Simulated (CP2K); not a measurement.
# A workflow on C2H5Ge2 (SMILES [GeH2][C]#[C][GeH3]), part 2 of 2

CP2K 2026.2. The steps go on from the part before.

## 3. Molecular dynamics at GFN2-xTB (NVE dynamics) (run 2)

Contents of molecule.xyz:

```xyz
9

Ge     8.999849    13.364688     9.246989
C      9.066316    11.709511    10.208255
C      9.210562    10.660506    10.804805
Ge     9.336127     9.022967    11.748902
H      7.976817    13.065933     8.124411
H      8.220696    14.289375    10.213371
H     10.736258     8.516637    11.646880
H      8.395526     8.035840    11.145765
H      8.984902     9.255844    13.179071
```

Contents of job.py:

```python
import numpy as np
from ase.io import read
from ase.calculators.cp2k import CP2K
from ase import units
from ase.md.verlet import VelocityVerlet
from ase.md.velocitydistribution import MaxwellBoltzmannDistribution, Stationary, ZeroRotation

atoms = read("molecule.xyz")
atoms.set_cell([18.8, 22.3, 21.1])
atoms.center()
inp = """
&FORCE_EVAL
 METHOD QUICKSTEP
 &DFT
  MULTIPLICITY 2
  UKS T
  &QS
   METHOD XTB
   EPS_DEFAULT 1.0E-10
   &XTB
    GFN_TYPE TBLITE
    &TBLITE
     METHOD GFN2
    &END TBLITE
    CHECK_ATOMIC_CHARGES F
   &END XTB
  &END QS
  &POISSON
   PERIODIC NONE
   POISSON_SOLVER ANALYTIC
  &END POISSON
  &SCF
   SCF_GUESS ATOMIC
   EPS_SCF 1.0E-06
   MAX_SCF 150
   ADDED_MOS 2
   &DIAGONALIZATION
    ALGORITHM STANDARD
   &END DIAGONALIZATION
   &MIXING
    METHOD DIRECT_P_MIXING
    ALPHA 0.4
   &END MIXING
  &END SCF
  &PRINT
   &MOMENTS
    PERIODIC F
    REFERENCE COM
    MAX_MOMENT 1
   &END MOMENTS
   &MULLIKEN OFF
   &END MULLIKEN
   &HIRSHFELD OFF
   &END HIRSHFELD
  &END PRINT
 &END DFT
 &SUBSYS
 &END SUBSYS
&END FORCE_EVAL
"""
calculator = CP2K(command="cp2k.psmp -s", label="calc", inp=inp, basis_set=None, basis_set_file=None, potential_file=None, pseudo_potential=None, xc=None, cutoff=None, max_scf=None, charge=None, uks=False,
            force_eval_method=None, print_level="LOW", poisson_solver=None, stress_tensor=False)
atoms.calc = calculator
MaxwellBoltzmannDistribution(atoms, temperature_K=500, rng=np.random.default_rng(5910))
Stationary(atoms)
ZeroRotation(atoms)
dyn = VelocityVerlet(atoms, timestep=1 * units.fs, trajectory="md.traj")
def report():
    print(f"{dyn.nsteps:4d} {atoms.get_potential_energy():16.6f} {atoms.get_kinetic_energy():10.6f} {atoms.get_temperature():8.1f}")
dyn.attach(report)
print("step   Epot/eV   Ekin/eV   T/K")
dyn.run(50)
```

Started as:

```console
$ OMP_NUM_THREADS=1 python job.py
```

Standard output, cut to the lines that bear on the results:

```text
job.py:64: DeprecationWarning: Use thermalize_momenta
  MaxwellBoltzmannDistribution(atoms, temperature_K=500, rng=np.random.default_rng(5910))
step   Epot/eV   Ekin/eV   T/K
   0      -286.984166   0.588069    505.5
   1      -286.973854   0.578059    496.9
   2      -286.946859   0.551620    474.2
   3      -286.911660   0.516969    444.4
   4      -286.876862   0.482550    414.8
   5      -286.848531   0.454363    390.6
   6      -286.829024   0.434767    373.7
   7      -286.816960   0.422428    363.1
   8      -286.808015   0.413113    355.1
   9      -286.796514   0.401296    345.0
  10      -286.777862   0.382569    328.9
  11      -286.751443   0.356442    306.4
  12      -286.722288   0.327826    281.8
  13      -286.698935   0.304860    262.1
  14      -286.687526   0.293395    252.2
  15      -286.687532   0.293041    251.9
  16      -286.693577   0.298746    256.8
  17      -286.700111   0.305097    262.3
  18      -286.703796   0.308731    265.4
  19      -286.703447   0.308426    265.1
  20      -286.699468   0.304551    261.8
  21      -286.693222   0.298416    256.5
  22      -286.686226   0.291489    250.6
  23      -286.679386   0.284645    244.7
  24      -286.672544   0.277725    238.7
  25      -286.664540   0.269616    231.8
  26      -286.654015   0.259069    222.7
[... 11 lines of this table left out ...]
  38      -286.706848   0.312396    268.5
  39      -286.724226   0.329417    283.2
  40      -286.741229   0.346038    297.5
  41      -286.751680   0.356178    306.2
  42      -286.750649   0.355021    305.2
  43      -286.736408   0.340993    293.1
  44      -286.712667   0.317848    273.2
  45      -286.688834   0.294700    253.3
  46      -286.675281   0.281396    241.9
  47      -286.675770   0.281537    242.0
  48      -286.685210   0.290450    249.7
  49      -286.695468   0.300435    258.3
  50      -286.701832   0.306831    263.7
```

calc.out:

```text
CP2K| version string:                                       CP2K version 2026.2
 CP2K| Input file name                                                  calc.inp

 GLOBAL| Basis set file name                                           BASIS_SET
 GLOBAL| Potential file name                                           POTENTIAL
 GLOBAL| Coordinate file name                                      __STD_INPUT__
 GLOBAL| Method name                                                        CP2K
 GLOBAL| Project name                                                       calc
 GLOBAL| Run type                                                   ENERGY_FORCE
 GLOBAL| FFT library                                                       FFTW3
 GLOBAL| Diagonalization library                                       ScaLAPACK
 GLOBAL| Global print level                                                  LOW
 GLOBAL| Total number of message passing processes                             1
 GLOBAL| Number of threads for this process                                    1
 GLOBAL| CPU model name                                                  UNKNOWN

 GENERATE|  Preliminary Number of Bonds generated:                             0
 GENERATE|  Achieved consistency in connectivity generation.

 *** WARNING in qs_kind_types.F:2330 :: Information provided in the input ***
 *** file regarding BASIS for KIND <Ge> will be ignored!                  ***

 *** WARNING in qs_kind_types.F:2330 :: Information provided in the input ***
 *** file regarding BASIS for KIND <C> will be ignored!                   ***

 *** WARNING in qs_kind_types.F:2330 :: Information provided in the input ***
 *** file regarding BASIS for KIND <H> will be ignored!                   ***

                  #####   #####        #     #   #     #       #
                 #     # #     #      #    ##### #     #   # #####  ####
                 #     # #           #       #   ###   #       #   #    #
                 #     #  #####     #        #   #  #  #   #   #   ######
                 #   # #       #   #         #   #   # #   #   #   #
                 #    #  #     #  #          #   #  #  # # #   #    #   #
                  #### #  #####  #           #   ###   ##  #   #     ###

                                   GFN2-xTB
                                 Version 0.0

 TOTAL NUMBERS AND MAXIMUM NUMBERS

  Total number of            - Atomic kinds:                                   3
                             - Atoms:                                          9
                             - Shell sets:                                    15
                             - Shells:                                        15
                             - Primitive Cartesian functions:                 53
                             - Cartesian basis functions:                     33
                             - Spherical basis functions:                     31

  Maximum angular momentum of the orbital basis functions:                     2

[... 60 lines left out ...]
  *** SCF run converged in    15 steps ***
[... 3 lines left out ...]
  Electrostatic energy:                                         0.00338802721405
[... 3 lines left out ...]
  Electronic entropic energy:                                  -0.00000618731036
[... 3 lines left out ...]
  Total energy (extrapolated to T->0):                        -10.54647139414356
[... 3 lines left out ...]
 TB_DIPOLE| Moment [a.u.]           0.09181415       0.06705316      -0.05023211
[... 24 lines left out ...]
  Step     Update method      Time    Convergence         Total energy    Change
[... 19 lines left out ...]
  Repulsive potential energy:                                   0.14968308103075
[... 2 lines left out ...]
  Non-self consistent dispersion energy:                       -0.00000314928510
[... 4 lines left out ...]
  Total energy:                                               -10.54609552433887
[... 3 lines left out ...]
 TB_DIPOLE| Ref. Point [Bohr]      17.38275571      21.09649654      19.66809608
[... 2 lines left out ...]
 TB_DIPOLE| Derivative [a.u.]       0.00000000       0.00000000       0.00000000
[... 41 lines left out ...]
  Core Hamiltonian energy:                                    -10.68674990688032
[... 2 lines left out ...]
  Self-consistent dispersion energy:                           -0.00522367393883
[... 3 lines left out ...]
  Fermi energy:                                                -0.34812318189948
[... 4 lines left out ...]
 TB_DIPOLE| Dipole type                                             non-periodic
[... 2 lines left out ...]
 TB_DIPOLE| Moment [Debye]          0.26465888       0.21361353      -0.27058612
[... 40 lines left out ...]
  *** SCF run converged in    14 steps ***
[... 3 lines left out ...]
  Electrostatic energy:                                         0.00248632637361
[... 3 lines left out ...]
  Electronic entropic energy:                                  -0.00000650067677
[... 3 lines left out ...]
  Total energy (extrapolated to T->0):                        -10.54380670178984
[... 3 lines left out ...]
 TB_DIPOLE| Moment [a.u.]           0.10612655       0.09253858      -0.13067114
[... 24 lines left out ...]
  Step     Update method      Time    Convergence         Total energy    Change
[... 17 lines left out ...]
  Repulsive potential energy:                                   0.14798680096098
[... 2 lines left out ...]
  Non-self consistent dispersion energy:                       -0.00000311093216
[... 4 lines left out ...]
  Total energy:                                               -10.54253115732890
[... 3 lines left out ...]
 TB_DIPOLE| Ref. Point [Bohr]      17.38275553      21.09649711      19.66809620
[... 2 lines left out ...]
 TB_DIPOLE| Derivative [a.u.]       0.00000000       0.00000000       0.00000000
[... 39 lines left out ...]
  Core Hamiltonian energy:                                    -10.68410464406667
[... 2 lines left out ...]
  Self-consistent dispersion energy:                           -0.00525963397927
[... 3 lines left out ...]
  Fermi energy:                                                -0.34891997155274
[... 1 line left out ...]
  Total energy:                                               -10.54148999116276
  Total energy (extrapolated to T->0):                        -10.54148673901313

 TB_DIPOLE| Dipole type                                             non-periodic
 TB_DIPOLE| Ref. Point [Bohr]      17.38275545      21.09649729      19.66809628
 TB_DIPOLE| Moment [a.u.]           0.09610097       0.10803801      -0.16299481
 TB_DIPOLE| Moment [Debye]          0.24426427       0.27460522      -0.41429143
 TB_DIPOLE| Derivative [a.u.]       0.00000000       0.00000000       0.00000000

 ENERGY| Total FORCE_EVAL ( QS ) energy [hartree]            -10.541489991162758

 Extrapolation method: ASPC

 Spin 1

 Number of electrons:                                                         11
 Number of occupied orbitals:                                                 11
 Number of molecular orbitals:                                                31

 Spin 2

 Number of electrons:                                                         10
 Number of occupied orbitals:                                                 11
 Number of molecular orbitals:                                                12

 Number of orbital functions:                                                 31
 Number of independent orbital functions:                                     31

 SCF WAVEFUNCTION OPTIMIZATION

  Step     Update method      Time    Convergence         Total energy    Change
  ------------------------------------------------------------------------------
     1 TBLite/Diag 0.40E+00    0.0     0.00756558       -10.5407706090 -1.05E+01
     2 TBLite/Diag 0.40E+00    0.0     0.00074538       -10.5407717404 -1.13E-06
     3 TBLite/Diag 0.40E+00    0.0     0.00234720       -10.5407461746  2.56E-05
     4 TBLite/Diag 0.40E+00    0.0     0.00264446       -10.5407687751 -2.26E-05
     5 TBLite/Diag 0.40E+00    0.0     0.00079993       -10.5407729816 -4.21E-06
     6 TBLite/Diag 0.40E+00    0.0     0.00015436       -10.5407731126 -1.31E-07
     7 TBLite/Diag 0.40E+00    0.0     0.00005667       -10.5407731412 -2.86E-08
     8 TBLite/Diag 0.40E+00    0.0     0.00000983       -10.5407731414 -1.83E-10
     9 TBLite/Diag 0.40E+00    0.0     0.00000763       -10.5407731416 -2.15E-10
    10 TBLite/Diag 0.40E+00    0.0     0.00000204       -10.5407731416 -1.20E-11
    11 TBLite/Diag 0.40E+00    0.0     0.00000065       -10.5407731416 -2.74E-12

  *** SCF run converged in    11 steps ***

  Core Hamiltonian energy:                                    -10.68602718026079
  Repulsive potential energy:                                   0.15227006952938
  Electrostatic energy:                                         0.00217968841155
  Self-consistent dispersion energy:                           -0.00526652974382
  Non-self consistent dispersion energy:                       -0.00000317259950
  Correction for halogen bonding:                               0.00000000000000
  Electronic entropic energy:                                  -0.00000645441474
  Fermi energy:                                                -0.34887764087106

  Total energy:                                               -10.54077314159586
  Total energy (extrapolated to T->0):                        -10.54076991438849

 TB_DIPOLE| Dipole type                                             non-periodic
 TB_DIPOLE| Ref. Point [Bohr]      17.38275536      21.09649747      19.66809639
 TB_DIPOLE| Moment [a.u.]           0.08367203       0.11472885      -0.16945077
 TB_DIPOLE| Moment [Debye]          0.21267307       0.29161163      -0.43070086
 TB_DIPOLE| Derivative [a.u.]       0.00000000       0.00000000       0.00000000

 ENERGY| Total FORCE_EVAL ( QS ) energy [hartree]            -10.540773141595864

 Extrapolation method: ASPC

 Spin 1

 Number of electrons:                                                         11
 Number of occupied orbitals:                                                 11
 Number of molecular orbitals:                                                31

 Spin 2

 Number of electrons:                                                         10
 Number of occupied orbitals:                                                 11
 Number of molecular orbitals:                                                12

 Number of orbital functions:                                                 31
 Number of independent orbital functions:                                     31

 SCF WAVEFUNCTION OPTIMIZATION

  Step     Update method      Time    Convergence         Total energy    Change
  ------------------------------------------------------------------------------
     1 TBLite/Diag 0.40E+00    0.0     0.00775088       -10.5403275280 -1.05E+01
     2 TBLite/Diag 0.40E+00    0.0     0.00067237       -10.5403282919 -7.64E-07
     3 TBLite/Diag 0.40E+00    0.0     0.00244424       -10.5402968595  3.14E-05
     4 TBLite/Diag 0.40E+00    0.0     0.00231320       -10.5403290632 -3.22E-05
     5 TBLite/Diag 0.40E+00    0.0     0.00030361       -10.5403297546 -6.91E-07
     6 TBLite/Diag 0.40E+00    0.0     0.00007582       -10.5403297753 -2.07E-08
     7 TBLite/Diag 0.40E+00    0.0     0.00004342       -10.5403297874 -1.21E-08
     8 TBLite/Diag 0.40E+00    0.0     0.00001277       -10.5403297879 -5.66E-10
     9 TBLite/Diag 0.40E+00    0.0     0.00001198       -10.5403297881 -1.97E-10
    10 TBLite/Diag 0.40E+00    0.0     0.00000258       -10.5403297882 -7.43E-11
    11 TBLite/Diag 0.40E+00    0.0     0.00000240       -10.5403297882 -1.76E-11
    12 TBLite/Diag 0.40E+00    0.0     0.00000054       -10.5403297882 -1.12E-12

  *** SCF run converged in    12 steps ***

  Core Hamiltonian energy:                                    -10.68927943089434
  Repulsive potential energy:                                   0.1559204
```

Wall time 6 s (1 thread of Arm Neoverse N1, shared host); peak memory 0.14 GiB.

Steps, from the record of the run:

```
step  potential energy change (eV)  largest force (eV/Å)  temperature (K)
   0                        0.0000                0.0089              506
   3                        0.0725                1.2456              444
   6                        0.1551                1.9718              374
   9                        0.1877                2.2276              345
  12                        0.2619                2.2370              282
  15                        0.2966                2.3618              252
  18                        0.2804                2.6846              265
  21                        0.2909                2.6171              257
  24                        0.3116                2.8905              239
  27                        0.3430                3.3119              212
  30                        0.3485                3.2746              208
  33                        0.2895                2.7052              257
  36                        0.2931                1.8920              255
  39                        0.2599                1.4134              283
  42                        0.2335                1.5600              305
  45                        0.2953                1.9022              253
  48                        0.2990                1.4760              250
  50                        0.2823                1.2278              264
```

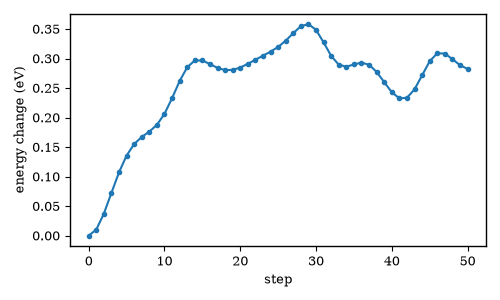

Energy along the run.

## 4. What came out

This closing draws on all 2 parts.

| quantity | value |
| --- | --- |
| run 1, GFN2-xTB: total energy at the end | -10.54647 Eh |
| run 1, GFN2-xTB: dipole moment (from atomic charges alone) | 0.32 D |
| run 2, GFN2-xTB: potential energy of the last frame | -10.53610 Eh |

**Reading.** The dipole (run 1, GFN2-xTB) comes from point charges on the atoms alone, without atomic dipoles, so it is partial. The optimisation (run 1, GFN2-xTB) took 16 steps and changed the energy by -0.309 eV. The run spans only 50 fs, so it is not equilibrated: the temperature averages 253 K over its second half, against 506 K at the start, as kinetic energy flows into the vibrations of a start near a minimum.
